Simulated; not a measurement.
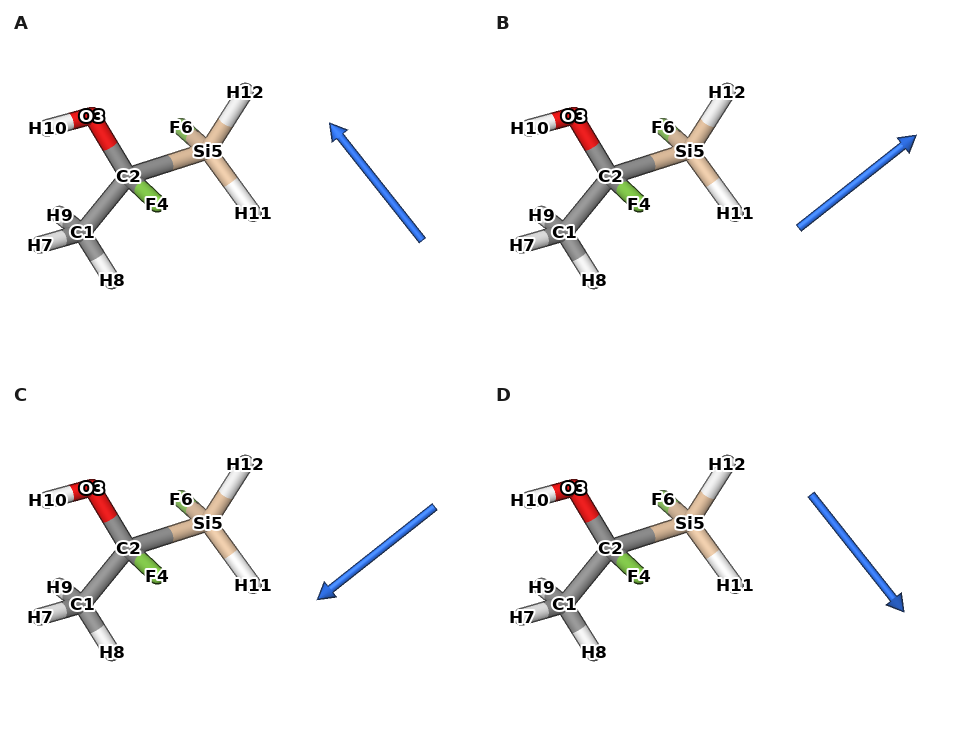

The same molecule four times, each with an arrow. The geometry was computed by an optimisation with PBE0-D4/def2-TZVP. No frequency run is at hand to confirm it as a minimum. Properties computed with RKS PBE0-D4/def2-TZVP.

> Which arrow points along the dipole moment, from the negative to the positive end?

C. The dipole moment is 1.84 D; it points from the side of H12 to the side of H7 (the outermost atoms at the two ends).

Time and hardware: the PBE0-D4/def2-TZVP relaxation behind this (12 atoms in its input) took 33 s of wall time on 4 threads of Arm Neoverse V2. The host was shared, so the time is rough. The program was a development build.
